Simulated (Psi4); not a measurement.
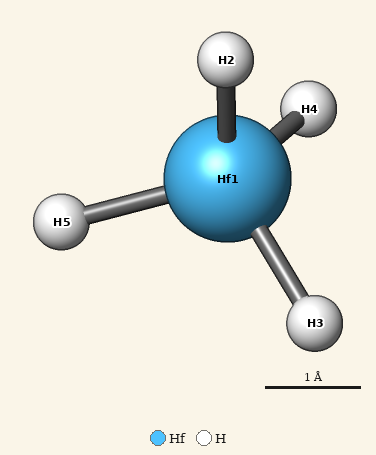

Fig. 1: The input geometry (ball-and-stick view, seen at a tilt; atoms are numbered from 1 in the order of the input). Sticks mark near contacts.

Property calculation of HfH$_{4}$ (part 1 of 2)

System: HfH$_{4}$, SMILES [H][Hf]([H])([H])[H].
Method: OLCCD/def2-TZVP, RHF, core potentials def2 (Psi4 1.11).

The geometry comes from this level: GFN2-xTB.

**Log**
```
Psi4 1.11 release

    For method 'OLCCD', SCF Algorithm Type (re)set to DISK_DF.

   => Loading Basis Set <=

    Name: DEF2-TZVP
    Role: ORBITAL
    Keyword: BASIS

    !!!  WARNING: ECP capability is in beta. Please check occupations closely.  !!!

         ---------------------------------------------------------
                                   SCF
                              RHF Reference
                        1 Threads,   1525 MiB Core
         ---------------------------------------------------------

  ==> Geometry <==

    Molecular point group: c1
    Full point group: C1

    Geometry (in Angstrom), charge = 0, multiplicity = 1:

       Center              X                  Y                   Z               Mass
    ------------   -----------------  -----------------  -----------------  -----------------
         HF           0.000070000000     0.000180000000    -0.000140000000   179.946557000000
         H            0.010430000000    -0.017760000000     1.863600000000     1.007825032230
         H            1.753220000000     0.010280000000    -0.631130000000     1.007825032230
         H           -0.886000000000     1.525370000000    -0.601880000000     1.007825032230
         H           -0.877720000000    -1.518080000000    -0.630450000000     1.007825032230

  Running in c1 symmetry.

  Rotational constants: A =      1.80640  B =      1.80615  C =      1.80567 [cm^-1]
  Rotational constants: A =  54154.40934  B =  54147.06615  C =  54132.59132 [MHz]
  Nuclear repulsion =   14.673090977386636

  Charge       = 0
  Multiplicity = 1
  Electrons    = 16
  Nalpha       = 8
  Nbeta        = 8

  ==> Algorithm <==

  SCF Algorithm Type is DISK_DF.
  DIIS enabled.
  MOM disabled.
  Fractional occupation disabled.
  Guess Type is SAD.
  Energy threshold   = 1.00e-08
  Density threshold  = 1.00e-08
  Integral threshold = 1.00e-12

  ==> Primary Basis <==

  Basis Set: DEF2-TZVP
    Blend: DEF2-TZVP
    Number of shells: 30
    Number of basis functions: 70
    Number of Cartesian functions: 70
    Spherical Harmonics?: false
    Max angular momentum: 3

  Core potential: DEF2-TZVP
    Number of shells: 4
    Number of ECP primitives: 10
    Number of ECP core electrons: 60
    Max angular momentum: 3

   => Loading Basis Set <=

    Name: (DEF2-TZVP AUX)
    Role: JKFIT
    Keyword: DF_BASIS_SCF

  ==> Integral Setup <==

  ==> DiskDFJK: Density-Fitted J/K Matrices <==

    J tasked:                  Yes
    K tasked:                  Yes
    wK tasked:                  No
    Integrals threads:           1
    Memory [MiB]:             1144
    Algorithm:                Core
    Integral Cache:           SAVE
    Schwarz Cutoff:          1E-12
    Fitting Condition:       1E-10

   => Auxiliary Basis Set <=

  Basis Set: (DEF2-TZVP AUX)
    Blend: DEF2-UNIVERSAL-JKFIT
    Number of shells: 69
    Number of basis functions: 421
    Number of Cartesian functions: 421
    Spherical Harmonics?: false
    Max angular momentum: 6

  Minimum eigenvalue in the overlap matrix is 1.4883192649E-04.
  Reciprocal condition number of the overlap matrix is 1.9576947957E-05.
    Using symmetric orthogonalization.

  ==> Pre-Iterations <==

  SCF Guess: Superposition of Atomic Densities via on-the-fly atomic UHF (no occupation information).

   -------------------------
    Irrep   Nso     Nmo
   -------------------------
     A         70      70
   -------------------------
    Total      70      70
   -------------------------

  ==> Iterations <==

                           Total Energy        Delta E     RMS |[F,P]|

   @DF-RHF iter SAD:   -49.03219545209957   -4.90322e+01   0.00000e+00
   @DF-RHF iter   1:   -49.68927345324079   -4.96893e+01   3.01433e-03 ADIIS+DIIS
   @DF-RHF iter   2:   -49.73153242650505   -4.22590e-02   1.04696e-03 ADIIS+DIIS
   @DF-RHF iter   3:   -49.73509609684274   -3.56367e-03   2.61806e-04 ADIIS+DIIS
   @DF-RHF iter   4:   -49.73574553261106   -6.49436e-04   6.93310e-05 ADIIS+DIIS
   @DF-RHF iter   5:   -49.73581367597178   -6.81434e-05   2.19845e-05 DIIS
   @DF-RHF iter   6:   -49.73582175615373   -8.08018e-06   5.51642e-06 DIIS
   @DF-RHF iter   7:   -49.73582226053780   -5.04384e-07   1.56841e-06 DIIS
   @DF-RHF iter   8:   -49.73582229950165   -3.89638e-08   3.96894e-07 DIIS
   @DF-RHF iter   9:   -49.73582230170591   -2.20426e-09   1.33873e-07 DIIS
   @DF-RHF iter  10:   -49.73582230191003   -2.04125e-10   5.00520e-08 DIIS
   @DF-RHF iter  11:   -49.73582230194368   -3.36513e-11   1.80590e-08 DIIS
   @DF-RHF iter  12:   -49.73582230194788   -4.19220e-12   3.74335e-09 Converged
  Energy and wave function converged.

  ==> Post-Iterations <==

    Orbital Energies [Eh]
    ---------------------

    Doubly Occupied:

       1A     -2.950449     2A     -1.618613     3A     -1.618605
       4A     -1.618602     5A     -0.486377     6A     -0.431013
       7A     -0.430958     8A     -0.430935

    Virtual:

       9A      0.056739    10A      0.056748    11A      0.056759
      12A      0.060287    13A      0.060293    14A      0.070062
      15A      0.203688    16A      0.244885    17A      0.244911
      18A      0.244929    19A      0.280911    20A      0.280919
      21A      0.300981    22A      0.301035    23A      0.301053
      24A      0.326168    25A      0.454243    26A      0.454262
      27A      0.454319    28A      0.537205    29A      0.740918
      30A      0.740994    31A      0.741031    32A      0.861998
      33A      0.862006    34A      0.862022    35A      0.887769
      36A      1.002042    37A      1.002052    38A      1.002105
      39A      1.095460    40A      1.095464    41A      1.214426
      42A      1.235930    43A      1.235981    44A      1.236077
      45A      1.872726    46A      1.872818    47A      1.872843
      48A      1.918878    49A      1.918958    50A      1.954530
      51A      1.954657    52A      1.954743    53A      2.093739
      54A      2.284342    55A      2.284450    56A      2.284545
      57A      2.426689    58A      2.426784    59A      2.426970
      60A      2.520809    61A      2.969353    62A      3.041687
      63A      3.041768    64A      3.041930    65A     12.993086
      66A     59.311133    67A     59.311204    68A     59.311246
      69A    105.675638    70A    754.608869

    Final Occupation by Irrep:
              A
    DOCC [     8 ]
    NA   [     8 ]
    NB   [     8 ]

  @DF-RHF Final Energy:   -49.73582230194823

   => Energetics <=

    Nuclear Repulsion Energy =             14.6730909773866358
    One-Electron Energy =                -109.6467253719750090
    Two-Electron Energy =                  45.2378120926401479
    Total Energy =                        -49.7358223019482253

Computation Completed

Properties will be evaluated at   0.000000,   0.000000,   0.000000 [a0]

Properties computed using the SCF density matrix

 Multipole Moments:

 ------------------------------------------------------------------------------------
     Multipole            Electronic (a.u.)      Nuclear  (a.u.)        Total (a.u.)
 ------------------------------------------------------------------------------------

 L = 1.  Multiply by 2.5417464519 to convert [e a0] to [Debye]
 Dipole X            :         -0.0009886            0.0014551            0.0004665
 Dipole Y            :         -0.0031412            0.0037228            0.0005816
 Dipole Z            :          0.0022013           -0.0029102           -0.0007089
 Magnitude           :                                                    0.0010288

 ------------------------------------------------------------------------------------

	total time  =          1 seconds =       0.02 minutes
  Constructing Basis Sets for DFOCC...

   => Loading Basis Set <=

    Name: (DEF2-TZVP AUX)
    Role: JKFIT
    Keyword: DF_BASIS_SCF

   => Loading Basis Set <=

    Name: (DEF2-TZVP AUX)
    Role: RIFIT
    Keyword: DF_BASIS_CC

  Module DFOCC Options:
  ----------------------------------------------------------------------------
  ACTIVE                        => (empty)
  BASIS_RELATIVISTIC            => (empty)
  BENCH                         => (empty)
  CC_DIIS_MAX_VECS              => (empty)
  CC_DIIS_MIN_VECS              => (empty)
  CC_LAMBDA                     => (empty)
  CC_MAXITER                    => (empty)
  CC_TYPE                       => DF              !
  CHOLESKY                      => FALSE           !
  CHOLESKY_TOLERANCE            => (empty)
  CI_TYPE                       => (empty)
  COMPUT_S2                     => (empty)
  CUBEPROP_BASIS_FUNCTIONS      => (empty)
  CUBEPROP_FILEPATH             => (empty)
  CUBEPROP_ISOCONTOUR_THRESHOLD => (empty)
  CUBEPROP_ORBITALS             => (empty)
  CUBEPROP_TASKS                => (empty)
  CUBIC_BASIS_TOLERANCE         => (empty)
  CUBIC_BLOCK_MAX_POINTS        => (empty)
  CUBIC_GRID_OVERAGE            => (empty)
  CUBIC_GRID_SPACING            => (empty)
  CUTOFF                        => (empty)
  DDX                           => (empty)
  DEBUG                         => (empty)
  DERTYPE                       => (empty)
  DF_BASIS_CC                   => (empty)
  DIE_IF_NOT_CONVERGED          => (empty)
  DKH_ORDER                     => (empty)
  DOCC                          => (empty)
  DO_DIIS                       => (empty)
  DO_LEVEL_SHIFT                => (empty)
  DO_SCS                        => FALSE           !
  DO_SOS                        => FALSE           !
  E3_SCALE                      => (empty)
  EKT_IP                        => (empty)
  EXTERNAL_POTENTIAL_SYMMETRY   => (empty)
  E_CONVERGENCE                 => 1e-06           !
  FREEZE_CORE                   => (empty)
  FREEZE_CORE_POLICY            => (empty)
  FROZEN_DOCC                   => (empty)
  FROZEN_UOCC                   => (empty)
  HESS_TYPE                     => (empty)
  INTEGRAL_CUTOFF               => (empty)
  INTEGRAL_PACKAGE              => (empty)
  LEVEL_SHIFT                   => (empty)
  LINEQ_SOLVER                  => (empty)
  LITERAL_CFOUR                 => (empty)
  LS_THC_BASIS_TOLERANCE        => (empty)
  LS_THC_DF                     => (empty)
  LS_THC_PRUNING_SCHEME         => (empty)
  LS_THC_RADIAL_POINTS          => (empty)
  LS_THC_SPHERICAL_POINTS       => (empty)
  LS_THC_S_EPSILON              => (empty)
  LS_THC_WEIGHTS_TOLERANCE      => (empty)
  MAT_NUM_COLUMN_PRINT          => (empty)
  MAX_MOGRAD_CONVERGENCE        => (empty)
  MAX_RADIAL_MOMENT             => (empty)
  MBIS_D_CONVERGENCE            => (empty)
  MBIS_MAXITER                  => (empty)
  MBIS_PRUNING_SCHEME           => (empty)
  MBIS_RADIAL_POINTS            => (empty)
  MBIS_SPHERICAL_POINTS         => (empty)
  MOLDEN_WITH_VIRTUAL           => (empty)
  MOLDEN_WRITE                  => (empty)
  MO_DIIS_NUM_VECS              => (empty)
  MO_MAXITER                    => (empty)
  MO_STEP_MAX                   => (empty)
  MP2_AMP_TYPE                  => (empty)
  MP2_OS_SCALE                  => (empty)
  MP2_SOS_SCALE                 => (empty)
  MP2_SOS_SCALE2                => (empty)
  MP2_SS_SCALE                  => (empty)
  MP2_TYPE                      => (empty)
  MP_TYPE                       => (empty)
  NAT_ORBS                      => FALSE           !
  NUM_FROZEN_DOCC               => 0               !
  NUM_FROZEN_UOCC               => (empty)
  NUM_GPUS                      => (empty)
  OCC_ORBS_PRINT                => (empty)
  OEPROP                        => (empty)
  OO_SCALE                      => (empty)
  OPT_METHOD                    => (empty)
  ORBITAL_OPTIMIZER_PACKAGE     => OOO             !
  ORB_OPT                       => TRUE            !
  ORB_RESP_SOLVER               => (empty)
  ORTH_TYPE                     => (empty)
  PARENT_SYMMETRY               => (empty)
  PCG_BETA_TYPE                 => (empty)
  PCG_CONVERGENCE               => (empty)
  PCG_MAXITER                   => (empty)
  PCM                           => (empty)
  PE                            => (empty)
  PPL_TYPE                      => (empty)
  PRINT                         => (empty)
  PRINT_NOONS                   => (empty)
  PROPERTIES                    => (empty)
  PROPERTIES_ORIGIN             => (empty)
  PUREAM                        => FALSE           !
  QCHF                          => (empty)
  QC_MODULE                     => OCC             !
  RAS1                          => (empty)
  RAS2                          => (empty)
  RAS3                          => (empty)
  RAS4                          => (empty)
  READ_SCF_3INDEX               => (empty)
  REGULARIZATION                => (empty)
  REG_PARAM                     => (empty)
  RELATIVISTIC                  => (empty)
  REMP_A                        => (empty)
  RESTRICTED_DOCC               => (empty)
  RESTRICTED_UOCC               => (empty)
  RMS_MOGRAD_CONVERGENCE        => (empty)
  R_CONVERGENCE                 => (empty)
  SCF_TYPE                      => DISK_DF         !
  SCREENING                     => (empty)
  SCS_TYPE                      => (empty)
```

Timing: the Psi4 run behind this (5 atoms in its input) took 9 s of wall time on one thread of Intel Xeon Platinum 8488C (Sapphire Rapids). The command was `psi4 job.in job.out -n 1`. The host was shared with other jobs.
